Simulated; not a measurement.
Single-point calculation of Li2Si16N24

System: Li2Si16N24 (defect cell, 42 atoms in the cell).
Method: DFT, HSE06, PAW, plane waves (unnamed code).

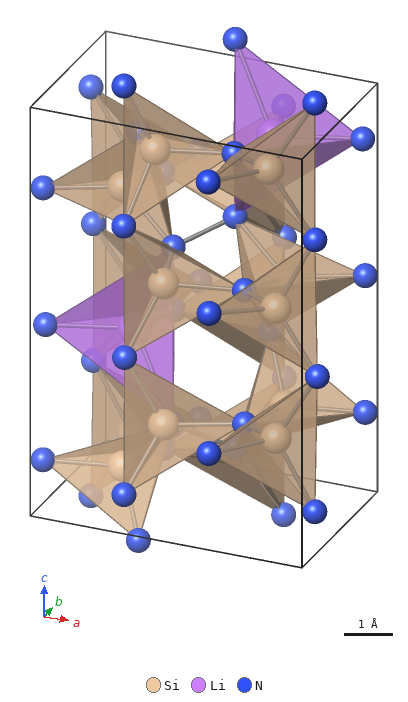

*The structure (polyhedral view of the cell of the calculation, seen slightly off an axis; polyhedra are completed across the faces of the cell). An atom can appear more than once, as a periodic image.*

**Key numbers**

| quantity | value |
| --- | --- |
| outcome | converged |
| electrons treated | 190 |
| free energy | −19837.5886 eV |
| Fermi energy | 6.878 eV |
| largest force (length of the vector) | 0.332 eV/Å |
| hardware | 1 × NVIDIA H100 80GB HBM3, 4 threads of AMD EPYC, 62 GiB of memory available, shared host |
| wall time | 11 s (CPU time 16 s) |
| peak memory | 1.6 GiB |

**Remarks**

Warnings of the run: the gap may close elsewhere in the zone. The k-point mesh is coarse for a cell of this size, so the results may not be converged.

**Input**
```yaml
crystal:
  lattice:
    - [7.624715, 0.000000, 0.000000]
    - [-3.812357, 6.603197, 0.000000]
    - [0.000000, 0.000000, 8.731299]
  atoms:
    - { symbol: Si, position: [0.157815, 0.782892, 0.074974] }
    - { symbol: Si, position: [0.179727, 0.802248, 0.415790] }
    - { symbol: Si, position: [0.157934, 0.782670, 0.756710] }
    - { symbol: Si, position: [0.227106, 0.412415, 0.073997] }
    - { symbol: Si, position: [0.227181, 0.412907, 0.758603] }
    - { symbol: Si, position: [0.564713, 0.804849, 0.089589] }
    - { symbol: Si, position: [0.591502, 0.821489, 0.416614] }
    - { symbol: Si, position: [0.564924, 0.804830, 0.744220] }
    - { symbol: Si, position: [0.843895, 0.217116, 0.257181] }
    - { symbol: Si, position: [0.843743, 0.217339, 0.575451] }
    - { symbol: Si, position: [0.821969, 0.197768, 0.916382] }
    - { symbol: Si, position: [0.774607, 0.587576, 0.258072] }
    - { symbol: Si, position: [0.774467, 0.587035, 0.573506] }
    - { symbol: Si, position: [0.436985, 0.195150, 0.242517] }
    - { symbol: Si, position: [0.436772, 0.195168, 0.587918] }
    - { symbol: Si, position: [0.410203, 0.178473, 0.915513] }
    - { symbol: Li, position: [0.267359, 0.428462, 0.414368] }
    - { symbol: Li, position: [0.734360, 0.571702, 0.917763] }
    - { symbol: N, position: [0.305857, 0.666743, 0.080309] }
    - { symbol: N, position: [0.334653, 0.701804, 0.415889] }
    - { symbol: N, position: [0.306293, 0.667116, 0.753464] }
    - { symbol: N, position: [0.695841, 0.333252, 0.251797] }
    - { symbol: N, position: [0.695364, 0.332834, 0.578659] }
    - { symbol: N, position: [0.667070, 0.298290, 0.916253] }
    - { symbol: N, position: [0.333482, 0.040420, 0.086971] }
    - { symbol: N, position: [0.326085, 0.075291, 0.415188] }
    - { symbol: N, position: [0.332463, 0.041090, 0.743905] }
    - { symbol: N, position: [0.972099, 0.269697, 0.083760] }
    - { symbol: N, position: [0.982149, 0.266717, 0.416425] }
    - { symbol: N, position: [0.971914, 0.270286, 0.749041] }
    - { symbol: N, position: [0.591399, 0.585802, 0.132466] }
    - { symbol: N, position: [0.697245, 0.663675, 0.415864] }
    - { symbol: N, position: [0.591167, 0.585590, 0.698815] }
    - { symbol: N, position: [0.668293, 0.959543, 0.245150] }
    - { symbol: N, position: [0.669267, 0.958868, 0.588227] }
    - { symbol: N, position: [0.675613, 0.924737, 0.916938] }
    - { symbol: N, position: [0.029604, 0.730333, 0.248393] }
    - { symbol: N, position: [0.029740, 0.729746, 0.583116] }
    - { symbol: N, position: [0.019556, 0.733357, 0.915744] }
    - { symbol: N, position: [0.410329, 0.414223, 0.199616] }
    - { symbol: N, position: [0.410531, 0.414385, 0.633329] }
    - { symbol: N, position: [0.304341, 0.336197, 0.916258] }
  symmetry: { detect: false }
kpoints:
  mp_grid: { grid: [1, 1, 1], shift: [0.25, 0.25, 0.25] }
hamiltonian:
  xc: hse06
scf:
  occupations: { method: fermi_dirac, width: 0.01 }
output:
  forces: true
  eigenvalues: true
  populations: true
  eigenstates: { kpoints: [[0.25, 0.25, 0.25]], e_range: [-6.0, 6.0], localisation: true }
```

Launched with:
```bash
dft run in.yaml --threads 4 --pin off --max-ram 58900MiB --runs-dir r --events-out ev --progress --plain --backend cuda --devices 0, --max-vram 37GiB
```

**Output**
```
Pseudopotentials: kind: paw
Functional definition: HSE06
  parameter a = 0.25
  parameter omega = 0.11/bohr
  exchange = pbe_x - a*pbe_x_sr(omega) + a*exact_x_sr(omega)
  correlation = pbe_c
Crystal: 42 atoms, lattice volume = 439.599 Å³
Basis set: ecut = 420 eV, 8663 PW (Γ), exchange–correlation on 108×108×120 points (8 copies of the dense FFT grid, shifted against one another)
Bands: 137, of which v1, the nominal top of the filled ones, is band 95 counted from 1 (94 counted from 0)
Symmetry: 1 space group operations
k-points: 1
Non-local potential: Si, projectors of the file, l = 0: 2, l = 1: 2, l = 2: 2
Non-local potential: Li, projectors of the file, l = 0: 3, l = 1: 2, l = 2: 1
Non-local potential: N, projectors of the file, l = 0: 2, l = 1: 2, l = 2: 1
PAW form: soft (Blöchl's): semilocal exchange-correlation on the pseudo side does not see the compensation charge
PAW frozen core: Si, regenerated for the run's functional, and the local potential with it (the file was generated under x = pbe(κ = 0.804, μ = 0.2195149727645171), c = pbe(β = 0.06672455060314922))
PAW frozen core: N, regenerated for the run's functional, and the local potential with it (the file was generated under x = pbe(κ = 0.804, μ = 0.2195149727645171), c = pbe(β = 0.06672455060314922))
PAW one-centre angular grid: Si, 110 points (default); XC on 64 Gauss nodes
PAW one-centre angular grid: Li, 110 points (default); XC on 96 Gauss nodes
PAW one-centre angular grid: N, 110 points (default); XC on 64 Gauss nodes
Initial density: superposition of atomic densities (neutral atoms: chi_scale 0, normalization atom), corrected by the library's trained network
Initial wavefunctions: pseudopotential atomic-orbital guess
Functional: x = pbe(κ = 0.804, μ = 0.2195149727645171), c = pbe(β = 0.06672455060314922), warm-up for x = pbe(κ = 0.804, μ = 0.2195149727645171) + 0.25 (exact − pbe) at short range (hse, ω = 0.20786987370883472 Å⁻¹), c = pbe(β = 0.06672455060314922); HSE06 as pw.x's `hse` composes it (authors' and Libxc's form: `xc: wpbeh`)
SCF iter   1: F=—  HF=-19830.547609 eV  |F-HF|=—  |Δ(HF+E_count)|=         —  Δρ=1.22e-2  dr2=8.86e-1  ethr=1.77e-3  ⟨swp⟩=13.0  Hψ=766  notcnv=0
preconditioner: auto → none  [insulator: Δε(μ)=0.175 eV  Ē_g=14.020 eV  σ=0.010 eV  W_gap=1.00  n_scr=96 (ndim 8)  ℏωp=24.2 eV  f_vac=0.031  D(μ)=0.06/eV (n_scr^D=0)]
SCF iter   2: F=—  HF=-19830.809531 eV  |F-HF|=—  |Δ(HF+E_count)|=   2.62e-1  Δρ=2.41e-2  dr2=4.42e0  ethr=4.66e-4  ⟨swp⟩=7.0  Hψ=440  notcnv=0  recentre
SCF iter   3: F=—  HF=-19830.459595 eV  |F-HF|=—  |Δ(HF+E_count)|=   3.50e-1  Δρ=1.17e-2  dr2=8.91e-1  ethr=4.66e-4  ⟨swp⟩=7.0  Hψ=407  notcnv=0
SCF iter   4: F=—  HF=-19830.367655 eV  |F-HF|=—  |Δ(HF+E_count)|=   9.19e-2  Δρ=5.05e-3  dr2=1.36e-1  ethr=4.66e-4  ⟨swp⟩=2.0  Hψ=274  notcnv=0
SCF iter   5: F=—  HF=-19830.522774 eV  |F-HF|=—  |Δ(HF+E_count)|=   1.55e-1  Δρ=1.72e-2  dr2=2.59e0  ethr=7.17e-5  ⟨swp⟩=7.0  Hψ=437  notcnv=0  recentre
SCF iter   6: F=—  HF=-19830.438276 eV  |F-HF|=—  |Δ(HF+E_count)|=   8.45e-2  Δρ=1.59e-2  dr2=2.19e0  ethr=7.17e-5  ⟨swp⟩=7.0  Hψ=391  notcnv=0
SCF iter   7: F=—  HF=-19830.381581 eV  |F-HF|=—  |Δ(HF+E_count)|=   5.67e-2  Δρ=6.47e-3  dr2=3.81e-1  ethr=7.17e-5  ⟨swp⟩=4.0  Hψ=289  notcnv=0
SCF iter   8: F=—  HF=-19830.378118 eV  |F-HF|=—  |Δ(HF+E_count)|=   3.46e-3  Δρ=5.30e-3  dr2=2.36e-1  ethr=7.17e-5  ⟨swp⟩=8.0  Hψ=362  notcnv=0  defer=1
SCF iter   9: F=—  HF=-19830.364089 eV  |F-HF|=—  |Δ(HF+E_count)|=   1.40e-2  Δρ=3.24e-3  dr2=8.75e-2  ethr=7.17e-5  ⟨swp⟩=2.0  Hψ=274  notcnv=0
SCF iter  10: F=—  HF=-19830.358599 eV  |F-HF|=—  |Δ(HF+E_count)|=   5.49e-3  Δρ=1.24e-3  dr2=1.29e-2  ethr=4.60e-5  ⟨swp⟩=4.0  Hψ=279  notcnv=0
SCF iter  11: F=—  HF=-19830.357869 eV  |F-HF|=—  |Δ(HF+E_count)|=   7.30e-4  Δρ=4.09e-4  dr2=1.36e-3  ethr=6.79e-6  ⟨swp⟩=7.0  Hψ=339  notcnv=0
SCF iter  12: F=—  HF=-19830.357769 eV  |F-HF|=—  |Δ(HF+E_count)|=   9.97e-5  Δρ=1.58e-4  dr2=2.16e-4  ethr=7.17e-7  ⟨swp⟩=3.0  Hψ=236  notcnv=0
SCF iter  13: F=—  HF=-19830.357757 eV  |F-HF|=—  |Δ(HF+E_count)|=   1.23e-5  Δρ=7.73e-5  dr2=4.89e-5  ethr=1.14e-7  ⟨swp⟩=3.0  Hψ=235  notcnv=0
SCF iter  14: F=—  HF=-19830.357756 eV  |F-HF|=—  |Δ(HF+E_count)|=   1.22e-6  Δρ=4.32e-5  dr2=1.24e-5  ethr=2.57e-8  ⟨swp⟩=2.0  Hψ=233  notcnv=0
SCF iter  15: F=—  HF=-19830.357756 eV  |F-HF|=—  |Δ(HF+E_count)|=   2.70e-7  Δρ=3.70e-5  dr2=1.18e-5  ethr=6.51e-9  ⟨swp⟩=3.0  Hψ=234  notcnv=0
SCF iter  16: F=—  HF=-19830.357756 eV  |F-HF|=—  |Δ(HF+E_count)|=   9.26e-8  Δρ=3.97e-5  dr2=1.31e-5  ethr=6.24e-9  ⟨swp⟩=2.0  Hψ=233  notcnv=0
SCF iter  17: F=—  HF=-19830.357755 eV  |F-HF|=—  |Δ(HF+E_count)|=   3.67e-7  Δρ=1.93e-5  dr2=2.95e-6  ethr=6.24e-9  ⟨swp⟩=2.0  Hψ=233  notcnv=0
iter 18 solved again at ethr=1.25e-10 eV; its pass at ethr=1.55e-9 eV (dr2=2.37e-7 eV) is discarded
SCF iter  18: F=-19830.357755 eV  HF=-19830.357755 eV  |F-HF|=2.10e-7  |Δ(HF+E_count)|=   8.79e-8  Δρ=5.67e-6  dr2=2.36e-7  ethr=1.25e-10  ⟨swp⟩=2.0  Hψ=466  notcnv=0
SCF 1 stopped early in 18 iterations: F = -19830.357755 eV  dr2 = 2.36e-7
Initial density: handed on by an earlier stage of this run
Initial wavefunctions: those handed on with the density
Functional: x = pbe(κ = 0.804, μ = 0.2195149727645171) + 0.25 (exact − pbe) at short range (hse, ω = 0.20786987370883472 Å⁻¹), c = pbe(β = 0.06672455060314922); HSE06 as pw.x's `hse` composes it (authors' and Libxc's form: `xc: wpbeh`)
Exchange kernel: α = 0.2500, screened, ω = 0.2079 Å⁻¹, Wigner–Seitz truncation, v(0) = 745.9571 eV·Å³, q-mesh 1×1×1, nearest image of the exchange supercell L = 7.62 Å, pair-density grid 36×36×45, without the augmentation charges, whose exchange is taken in its separable form (sized by the pseudopotential files, 45×45×60 at the most)
Frozen-core exchange: fock
preconditioner: auto → none  [insulator: Δε(μ)=0.514 eV  Ē_g=16.149 eV  σ=0.010 eV  W_gap=1.00  n_scr=96 (ndim 8)  ℏωp=24.2 eV  f_vac=0.032  D(μ)=0.00/eV (n_scr^D=0)]
SCF iter  13: F=—  HF=-19837.589259 eV  |F-HF|=—  |Δ(HF+E_count)|=   5.51e-5  Δρ=1.59e-4  dr2=2.43e-4  ethr=1.24e-9  ⟨swp⟩=7.0  Hψ=462  notcnv=0
SCF iter  14: F=—  HF=-19837.589276 eV  |F-HF|=—  |Δ(HF+E_count)|=   1.73e-5  Δρ=1.25e-4  dr2=2.70e-4  ethr=1.24e-9  ⟨swp⟩=6.0  Hψ=392  notcnv=0
SCF iter  15: F=—  HF=-19837.589404 eV  |F-HF|=—  |Δ(HF+E_count)|=   1.28e-4  Δρ=3.85e-4  dr2=1.50e-3  ethr=1.24e-9  ⟨swp⟩=6.0  Hψ=501  notcnv=0  recentre
SCF iter  16: F=—  HF=-19837.589327 eV  |F-HF|=—  |Δ(HF+E_count)|=   7.64e-5  Δρ=7.21e-5  dr2=5.03e-5  ethr=1.24e-9  ⟨swp⟩=5.0  Hψ=423  notcnv=0
SCF iter  17: F=—  HF=-19837.589304 eV  |F-HF|=—  |Δ(HF+E_count)|=   2.31e-5  Δρ=1.97e-4  dr2=4.96e-4  ethr=1.24e-9  ⟨swp⟩=7.0  Hψ=438  notcnv=0  recentre
SCF iter  18: F=-19837.589349 eV  HF=-19837.589356 eV  |F-HF|=6.87e-6  |Δ(HF+E_count)|=   5.18e-5  Δρ=3.92e-5  dr2=1.18e-5  ethr=1.24e-9  ⟨swp⟩=6.0  Hψ=388  notcnv=0
SCF 2 stopped early in 18 iterations: F = -19837.589349 eV  dr2 = 1.18e-5
  Residual-converged pass: ⟨swp⟩=3.0  Hψ=291  notcnv=0  max |occ|·‖R‖ = 4.7e-6 eV (tolerance 6.7e-6 eV)  dr2=1.18e-5  dr2_onsite=1.94e-7  max |Δocc| = 7.7e-18
  greatest PAW one-centre occupation: 1.000 electrons in one spin orbital (limit 2), on the Li atom at site 16 (counted from 0), in its partial waves of l = 0
hybrid outer 1: dexx = +6.894e-2 eV, tail = 5.78e-5 eV
SCF iter   1: F=—  HF=-19837.588555 eV  |F-HF|=—  |Δ(HF+E_count)|=         —  Δρ=6.48e-5  dr2=3.77e-5  ethr=1.52e-7  ⟨swp⟩=8.0  Hψ=316  notcnv=0
preconditioner: auto → none  [insulator: Δε(μ)=0.501 eV  Ē_g=16.155 eV  σ=0.010 eV  W_gap=1.00  n_scr=96 (ndim 8)  ℏωp=24.2 eV  f_vac=0.033  D(μ)=0.00/eV (n_scr^D=0)]
SCF iter   2: F=—  HF=-19837.588584 eV  |F-HF|=—  |Δ(HF+E_count)|=   2.87e-5  Δρ=2.18e-4  dr2=5.79e-4  ethr=1.76e-8  ⟨swp⟩=5.0  Hψ=305  notcnv=0  recentre
SCF iter   3: F=—  HF=-19837.588553 eV  |F-HF|=—  |Δ(HF+E_count)|=   3.07e-5  Δρ=2.68e-5  dr2=6.74e-6  ethr=1.76e-8  ⟨swp⟩=3.0  Hψ=267  notcnv=0
SCF iter   4: F=—  HF=-19837.588553 eV  |F-HF|=—  |Δ(HF+E_count)|=   5.58e-7  Δρ=2.12e-5  dr2=4.29e-6  ethr=2.70e-9  ⟨swp⟩=4.0  Hψ=238  notcnv=0  defer=2
SCF iter   5: F=—  HF=-19837.588554 eV  |F-HF|=—  |Δ(HF+E_count)|=   7.36e-7  Δρ=6.33e-6  dr2=2.30e-7  ethr=1.49e-9  ⟨swp⟩=5.0  Hψ=242  notcnv=0  defer=2
SCF iter   6: F=—  HF=-19837.588554 eV  |F-HF|=—  |Δ(HF+E_count)|=   1.04e-9  Δρ=4.62e-6  dr2=2.15e-7  ethr=1.04e-10  ⟨swp⟩=6.0  Hψ=347  notcnv=0  defer=2
SCF iter   7: F=—  HF=-19837.588554 eV  |F-HF|=—  |Δ(HF+E_count)|=  9.79e-10  Δρ=2.02e-6  dr2=2.84e-8  ethr=9.03e-11  ⟨swp⟩=4.0  Hψ=238  notcnv=0  defer=2
SCF iter   8: F=-19837.588554 eV  HF=-19837.588554 eV  |F-HF|=5.59e-9  |Δ(HF+E_count)|=   5.60e-9  Δρ=9.97e-7  dr2=7.37e-9  ethr=1.07e-11  ⟨swp⟩=7.0  Hψ=263  notcnv=0  defer=2
SCF 3 converged in 8 iterations: F = -19837.588554 eV  dr2 = 7.37e-9
  Residual-converged pass: ⟨swp⟩=3.0  Hψ=267  notcnv=0  max |occ|·‖R‖ = 1.7e-6 eV (tolerance 2.0e-6 eV)  dr2=7.51e-9  dr2_onsite=1.23e-10  max |Δocc| = 1.1e-20
hybrid outer 2: dexx = +1.172e-6 eV, tail = 1.88e-8 eV, Δε = 1.92e-3 eV (about 4.60e-5 eV left of the loop's levels), ΔF = 2.27e-3 eV/Å (tail 2.73e-4)
WARN: the filled states extend beyond the cell (their overlap across the Brillouin zone is 0.018, against 0 in a metal and nearly 1 for localised states). With one k-point a hybrid's gap, moments and forces can then be wrong. Use a denser k-mesh, or a larger cell for a defect
NSCF: frozen V_eff on 1 k-points
hybrid SCF converged: 2 outer / 26 inner (+18 warm-up), last move |dexx| = 1.17e-6 eV, tail = 1.88e-8 eV
Stability not checked: this state was not tested for a lower state beside it, because the functional holds exact exchange (a hybrid, or Hartree-Fock), whose exchange loop this test does not read (fock_operator; see scf.lower_state_search)
Free energy (F): -19837.588554 eV
Harris-Foulkes:  -19837.588554 eV  (|F-HF|=5.59e-9)
Internal energy: -19837.588554 eV  (E = F + TS)
E sigma→0 (E₀):  -19837.588554 eV
Fermi energy:    6.878319 eV
--- Per-component energies (eV) ---
  E_band       = -369.982610
  E_kinetic    = 4006.016122
  E_local      = -6969.197230  (includes V_loc(G=0)·N_el)
  E_nonlocal   = 1389.647705
  E_hartree    = 2348.971691
  E_xc         = -1930.100725
  E_vxc        = -2137.357412  (∫ρ·V_xc dr)
  E_exx        = -454.925466  (= α·E_x^exact, valence–valence)
  E_paw        = -11321.769242  (= ΣΔE_a)
  E_vpaw       = -447.186351  (= ΣTr[D̂ρ^β])
  E_aug_tail   = 0.002458  (compensation charges beyond the density's cutoff)
  E_ewald      = -6904.756485
  E_core_change = -1.477381  (= ΣΔE_core)
  E_smearing   = -0.000000  (= −TS)
  E_closure    = -0.000000  (closes the sum)
  Σ components = -19837.588554   (vs F -19837.588554, Δ=-3.64e-12)
--- Forces (eV/Å), atoms counted from 1 ---
  atom   1  Si    -0.00278332     0.03224661    -0.03321154
  atom   2  Si    -0.07007291     0.04105495    -0.02201511
  atom   3  Si    -0.03498998     0.04539666     0.05279585
  atom   4  Si     0.12367028     0.07509924    -0.01360964
  atom   5  Si     0.08975068     0.05491125     0.05661398
  atom   6  Si    -0.03809814    -0.09946034     0.06087327
  atom   7  Si     0.04928987    -0.00228263    -0.02466115
  atom   8  Si    -0.05440760    -0.04739560    -0.03007523
  atom   9  Si     0.00398468    -0.03529120     0.03309324
  atom  10  Si     0.03691768    -0.05226021    -0.05632592
  atom  11  Si     0.06618120    -0.03773794     0.01935428
  atom  12  Si    -0.12940370    -0.07264988     0.02531230
  atom  13  Si    -0.08694442    -0.04998386    -0.05465066
  atom  14  Si     0.03729470     0.10159875    -0.05573361
  atom  15  Si     0.05009928     0.04258329     0.02664582
  atom  16  Si    -0.05096553     0.00595493     0.02428616
  atom  17  Li    -0.05757169     0.01338743    -0.01378152
  atom  18  Li     0.05901273    -0.01799197     0.01295715
  atom  19  N      0.08523068    -0.00868755    -0.00775423
  atom  20  N      0.05921005     0.15631072     0.02041306
  atom  21  N      0.11340313    -0.00892963    -0.01051699
  atom  22  N     -0.08368641     0.00673401     0.00720493
  atom  23  N     -0.11143635     0.01305345     0.01177407
  atom  24  N     -0.05668635    -0.15839452    -0.02009704
  atom  25  N      0.01052341     0.09633290    -0.05305586
  atom  26  N      0.11342018     0.00289306     0.02589550
  atom  27  N      0.02193456     0.09579399     0.03111263
  atom  28  N      0.02314558     0.06309949    -0.00529480
  atom  29  N     -0.31800034    -0.09542104     0.01084009
  atom  30  N      0.01915750     0.05998698    -0.02095355
  atom  31  N      0.05868169    -0.02406540     0.11991789
  atom  32  N      0.12131418    -0.01342754     0.03171558
  atom  33  N      0.01825785    -0.10719359    -0.17370693
  atom  34  N     -0.01217588    -0.09174241     0.05487251
  atom  35  N     -0.02100943    -0.09011828    -0.03128263
  atom  36  N     -0.11384728    -0.00377240    -0.02618935
  atom  37  N     -0.02163308    -0.06281666     0.00389086
  atom  38  N     -0.01855103    -0.06214339     0.02052935
  atom  39  N      0.31850630     0.09453491    -0.01219905
  atom  40  N     -0.05984516     0.02030990    -0.12071913
  atom  41  N     -0.02148980     0.10698500     0.17517966
  atom  42  N     -0.11538417     0.01356730    -0.03944171
  max |Σ_I F_I| component: 6.87e-5 eV/Å
--- Band table (eV) ---
  k-point 0: bands = ["-39.3431", "-39.3425", "-14.6954", "-14.4901", "-12.1727", "-12.0053", "-11.6090", "-11.4712", "-11.1706", "-10.9746", "-10.6677", "-10.5477", "-10.3876", "-10.1275", "-9.9233", "-9.7357", "-9.6519", "-9.5485", "-9.4526", "-9.3419", "-8.8708", "-8.5769", "-8.3527", "-8.3343", "-7.7700", "-7.6048", "-3.6530", "-3.4744", "-2.8507", "-2.7702", "-2.5623", "-2.2933", "-2.2237", "-2.0362", "-1.8861", "-1.7790", "-1.2451", "-0.9598", "-0.8271", "-0.4994", "-0.4487", "-0.3727", "-0.2162", "-0.0898", "0.0129", "0.2984", "0.3578", "0.6286", "0.8807", "1.0394", "1.2040", "1.3279", "1.3783", "1.5367", "1.6031", "1.6712", "1.7835", "1.8626", "1.9136", "2.0178", "2.0399", "2.1363", "2.2871", "2.3592", "2.5129", "2.5755", "2.9066", "3.0675", "3.1136", "3.2270", "3.3637", "3.5327", "3.6540", "3.7960", "4.0142", "4.2498", "4.4151", "4.4399", "4.6729", "4.7220", "4.7577", "4.9132", "5.0427", "5.0903", "5.2143", "5.2840", "5.4615", "5.5979", "5.6715", "5.9091", "6.1162", "6.3036", "6.3771", "6.3953", "6.6283", "7.1284", "11.9654", "12.1725", "12.9374", "13.1039", "13.2053", "13.2581", "13.4032", "13.5181", "13.8033", "13.9723", "14.0183", "14.2555", "14.3805", "14.4855", "14.5854", "14.7468", "14.8312", "14.9024", "15.0535", "15.1417", "15.2447", "15.3678", "15.5188", "15.7298", "15.8500", "15.9242", "15.9910", "16.0477", "16.2232", "16.3561", "16.5214", "16.6648", "16.7393", "16.7870", "16.9434", "17.0715", "17.1109", "17.2394", "17.3352", "17.4703", "17.4976"]
--- Löwdin populations: 42 sites ---
  site symbol       q [e]
     0     Si      2.5320
     1     Si      2.5198
     2     Si      2.5333
     3     Si      2.5142
     4     Si      2.5140
     5     Si      2.5322
     6     Si      2.5287
     7     Si      2.5333
     8     Si      2.5320
     9     Si      2.5333
    10     Si      2.5198
    11     Si      2.5142
    12     Si      2.5140
    13     Si      2.5321
    14     Si      2.5331
    15     Si      2.5287
    16     Li      2.2528
    17     Li      2.2529
    18      N      5.9752
    19      N      5.9847
    20      N      5.9815
    21      N      5.9752
    22      N      5.9816
    23      N      5.9843
    24      N      6.0014
    25      N      5.9683
    26      N      5.9997
    27      N      5.9848
    28      N      6.1161
    29      N      5.9835
    30      N      5.5920
    31      N      6.0030
    32      N      5.5754
    33      N      6.0014
    34      N      5.9997
    35      N      5.9684
    36      N      5.9848
    37      N      5.9834
    38      N      6.1161
    39      N      5.5920
    40      N      5.5754
    41      N      6.0030
  spilling = 0.014467 (of n_electrons = 190.000000)
```

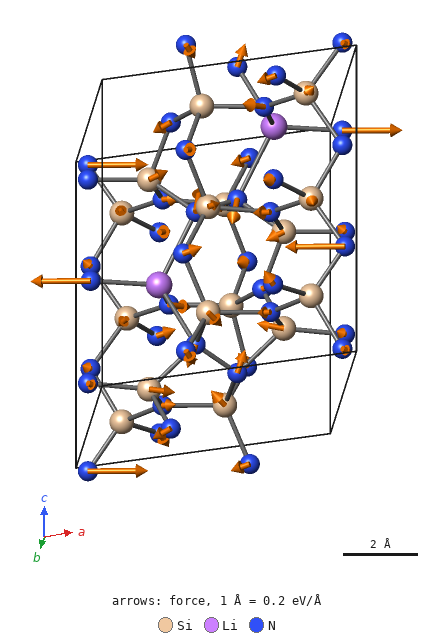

*Forces on the atoms as orange arrows (ball-and-stick view of the cell of the calculation, seen at an oblique angle; bonded neighbours outside the cell are drawn too).*

The largest act on N29, N39 (0.33 eV/Å); N33, N41 (0.21 eV/Å); N20, N24 (0.17 eV/Å); Si4, Si12 (0.15 eV/Å), among others. Atoms are counted from 1 in the order of the input and aren't labelled in the picture. 
